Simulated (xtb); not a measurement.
**Run report: C₄H₆F₂Si, frequency calculation (part 1 of 2)**

The run: frequency calculation of C₄H₆F₂Si (Si(vinyl)2F2). Method and program: GFN2-xTB (xtb 6.7.1).

The geometry was optimised with GFN2-xTB.

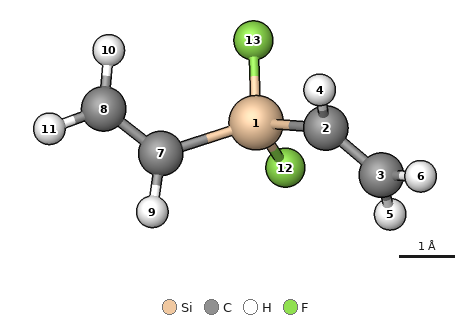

The structure (ball-and-stick view, seen at a tilt; atoms are numbered from 1 in the order of the input). Bond lengths as drawn: C–C 1.33 Å, C–H 1.08 Å, C–Si 1.87 Å and F–Si 1.61 Å.

Input (coord)
```
$coord
     -1.027444093959     -0.328491092244     -0.878325805465  si
     -1.498363844216     -0.265430931465      2.631802676505  c
     -2.888370792446      1.428141621425      3.846027300622  c
     -0.556127501216     -1.716646108871      3.725972999925  h
     -3.866625315381      2.914524602010      2.855697427751  h
     -3.122791318205      1.395543845775      5.871095610294  h
      2.212283476838      0.505350560247     -2.042340406451  c
      3.828981970978     -1.133079784326     -3.030515991540  c
      2.786835807769      2.463635948675     -1.881052281714  h
      3.360065330413     -3.104064132310     -3.236458344602  h
      5.676793970160     -0.578275091397     -3.689728052854  h
     -3.082540151751      1.470225822220     -2.207596956049  f
     -1.822716436247     -3.051435259739     -1.964615970945  f
$end
```

File xtb.inp
```
$hess
   sccacc=100
$end
```

Run on 1 thread of Intel Xeon @ 2.50GHz (Skylake/Cascade Lake), 189 GiB of memory available, shared host.

Run as:
```bash
xtb coord -I xtb.inp --hess --gfn 2 | tee coord.out
```

The program's output
```
* xtb version 6.7.1
   ID    Z sym.   atoms
    1   14 si     1
    2    6 c      2, 3, 7, 8
    3    1 h      4-6, 9-11
    4    9 f      12, 13

           -------------------------------------------------
          |                Calculation Setup                |
           -------------------------------------------------

          program call               : xtb coord -I xtb.inp --hess --gfn 2
          coordinate file            : coord
          omp threads                :                     1

           -------------------------------------------------
          |                 G F N 2 - x T B                 |
           -------------------------------------------------

      * Hamiltonian:
        H0-scaling (s, p, d)           1.850000    2.230000    2.230000
        zeta-weighting                 0.500000
      * Dispersion:
        s8                             2.700000
        a1                             0.520000
        a2                             5.000000
        s9                             5.000000
      * Repulsion:
        kExp                           1.500000    1.000000
        rExp                           1.000000
      * Coulomb:
        alpha                          2.000000
        third order                    shell-resolved
        anisotropic                    true
        a3                             3.000000
        a5                             4.000000
        cn-shift                       1.200000
        cn-exp                         4.000000
        max-rad                        5.000000

          ...................................................
          :                      SETUP                      :
          :.................................................:
          :  # basis functions                  40          :
          :  # atomic orbitals                  39          :
          :  # shells                           21          :
          :  # electrons                        40          :
          :  max. iterations                   250          :
          :  Hamiltonian                  GFN2-xTB          :
          :  restarted?                      false          :
          :  GBSA solvation                  false          :
          :  PC potential                    false          :
          :  electronic temp.          300.0000000     K    :
          :  accuracy                    1.0000000          :
          :  -> integral cutoff          0.2500000E+02      :
          :  -> integral neglect         0.1000000E-07      :
          :  -> SCF convergence          0.1000000E-05 Eh   :
          :  -> wf. convergence          0.1000000E-03 e    :
          :  Broyden damping             0.4000000          :
          :  net charge                          0          :
          :  unpaired electrons                  0          :
          ...................................................

 iter      E             dE          RMSdq      gap      omega  full diag
   1    -23.0481784 -0.230482E+02  0.564E+00    4.18       0.0  T
   2    -23.1029845 -0.548061E-01  0.317E+00    4.05       1.0  T
   3    -23.1001378  0.284668E-02  0.140E+00    4.13       1.0  T
   4    -23.1103894 -0.102515E-01  0.701E-01    4.12       1.0  T
   5    -23.1119068 -0.151740E-02  0.392E-01    4.12       1.0  T
   6    -23.1117311  0.175626E-03  0.191E-01    4.09       1.0  T
   7    -23.1121227 -0.391544E-03  0.677E-02    4.11       1.0  T
   8    -23.1121351 -0.124285E-04  0.917E-03    4.11       3.0  T
   9    -23.1121356 -0.482965E-06  0.343E-03    4.11       8.1  T
  10    -23.1121356 -0.339209E-07  0.946E-04    4.11      29.3  T
  11    -23.1121356 -0.173603E-08  0.590E-04    4.11      47.0  T

   *** convergence criteria satisfied after 11 iterations ***

         #    Occupation            Energy/Eh            Energy/eV
      -------------------------------------------------------------
         1        2.0000           -0.8850055             -24.0822
       ...           ...                  ...                  ...
        14        2.0000           -0.5005897             -13.6217
        15        2.0000           -0.4835810             -13.1589
        16        2.0000           -0.4706629             -12.8074
        17        2.0000           -0.4432566             -12.0616
        18        2.0000           -0.4305895             -11.7169
        19        2.0000           -0.4302984             -11.7090
        20        2.0000           -0.4078961             -11.0994 (HOMO)
        21                         -0.2567605              -6.9868 (LUMO)
        22                         -0.2342564              -6.3744
        23                         -0.1590944              -4.3292
        24                         -0.1114739              -3.0334
        25                         -0.0890672              -2.4236
       ...                                ...                  ...
        39                          0.9380693              25.5262
      -------------------------------------------------------------
                  HL-Gap            0.1511357 Eh            4.1126 eV
             Fermi-level           -0.3323283 Eh           -9.0431 eV

 SCC (total)                   0 d,  0 h,  0 min,  0.024 sec
 SCC setup                      ...        0 min,  0.000 sec (  1.544%)
 Dispersion                     ...        0 min,  0.000 sec (  0.590%)
 classical contributions        ...        0 min,  0.000 sec (  0.349%)
 integral evaluation            ...        0 min,  0.003 sec ( 14.348%)
 iterations                     ...        0 min,  0.012 sec ( 51.537%)
 molecular gradient             ...        0 min,  0.007 sec ( 30.245%)
 printout                       ...        0 min,  0.000 sec (  1.239%)

         :::::::::::::::::::::::::::::::::::::::::::::::::::::
         ::                     SUMMARY                     ::
         :::::::::::::::::::::::::::::::::::::::::::::::::::::
         :: total energy             -22.849961542849 Eh    ::
         :: gradient norm              0.000026031538 Eh/a0 ::
         :: HOMO-LUMO gap              4.112610775070 eV    ::
         ::.................................................::
         :: SCC energy               -23.112124281357 Eh    ::
         :: -> isotropic ES            0.041769874671 Eh    ::
         :: -> anisotropic ES          0.000578975349 Eh    ::
         :: -> anisotropic XC          0.009868972197 Eh    ::
         :: -> dispersion             -0.008383346318 Eh    ::
         :: repulsion energy           0.262162738509 Eh    ::
         :: add. restraining           0.000000000000 Eh    ::
         :: total charge               0.000000000000 e     ::
         :::::::::::::::::::::::::::::::::::::::::::::::::::::

           -------------------------------------------------
          |                Numerical Hessian                |
           -------------------------------------------------
step length          :   0.00500
SCC accuracy         : 100.00000
Hessian scale factor :   1.00000
frozen atoms in %    :   0.00000    0
RMS gradient         :   0.00003
estimated CPU  time      0.02 min

writing file <hessian>.

 projected vibrational frequencies (cm⁻¹)
eigval :       -0.00    -0.00    -0.00    -0.00     0.00     0.00
eigval :       34.67    42.63   127.66   129.23   131.29   219.96
eigval :      236.56   302.73   413.55   499.10   523.49   636.68
eigval :      780.60   838.64   842.96   929.07   929.45  1014.63
eigval :     1018.79  1028.75  1028.99  1277.23  1283.05  1415.46
eigval :     1416.45  1663.97  1665.50  3036.77  3038.04  3080.96
eigval :     3082.28  3112.68  3113.60
           -------------------------------------------------
          |                Property Printout                |
           -------------------------------------------------

    * Orbital Energies and Occupations

         #    Occupation            Energy/Eh            Energy/eV
      -------------------------------------------------------------
         1        2.0000           -0.8850046             -24.0822
       ...           ...                  ...                  ...
         8        2.0000           -0.5280031             -14.3677
         9        2.0000           -0.5224610             -14.2169
        10        2.0000           -0.5220722             -14.2063
        11        2.0000           -0.5088455             -13.8464
        12        2.0000           -0.5057272             -13.7615
        13        2.0000           -0.5054725             -13.7546
        14        2.0000           -0.5005883             -13.6217
        15        2.0000           -0.4835796             -13.1589
        16        2.0000           -0.4706614             -12.8073
        17        2.0000           -0.4432552             -12.0616
        18        2.0000           -0.4305876             -11.7169
        19        2.0000           -0.4302965             -11.7090
        20        2.0000           -0.4078951             -11.0994 (HOMO)
        21                         -0.2567590              -6.9868 (LUMO)
        22                         -0.2342548              -6.3744
        23                         -0.1590958              -4.3292
        24                         -0.1114743              -3.0334
        25                         -0.0890675              -2.4236
        26                          0.0147762               0.4021
        27                          0.0604861               1.6459
        28                          0.1303430               3.5468
        29                          0.1414926               3.8502
        30                          0.1650812               4.4921
        31                          0.1716176               4.6700
       ...                                ...                  ...
        39                          0.9380695              25.5262
      -------------------------------------------------------------
                  HL-Gap            0.1511361 Eh            4.1126 eV
             Fermi-level           -0.3323271 Eh           -9.0431 eV

     #   Z          covCN         q      C6AA      α(0)
     1  14 si       3.204     0.635   134.192    24.320
     2   6 c        2.784    -0.124    31.143     9.141
     3   6 c        2.851    -0.071    29.767     8.942
     4   1 h        0.925     0.044     2.398     2.422
     5   1 h        0.926     0.049     2.338     2.391
     6   1 h        0.926     0.047     2.360     2.402
     7   6 c        2.784    -0.124    31.144     9.141
     8   6 c        2.851    -0.071    29.770     8.943
     9   1 h        0.925     0.044     2.396     2.420
    10   1 h        0.926     0.048     2.341     2.393
    11   1 h        0.926     0.047     2.360     2.402
    12   9 f        0.705    -0.261    11.897     4.073
    13   9 f        0.705    -0.261    11.896     4.073

 Mol. C6AA /au·bohr⁶  :       2416.068506
 Mol. C8AA /au·bohr⁸  :      74850.473749
 Mol. α(0) /au        :         83.062373

Wiberg/Mayer (AO) data.
largest (>0.10) Wiberg bond orders for each atom

 ---------------------------------------------------------------------------
     #   Z sym  total        # sym  WBO       # sym  WBO       # sym  WBO
```
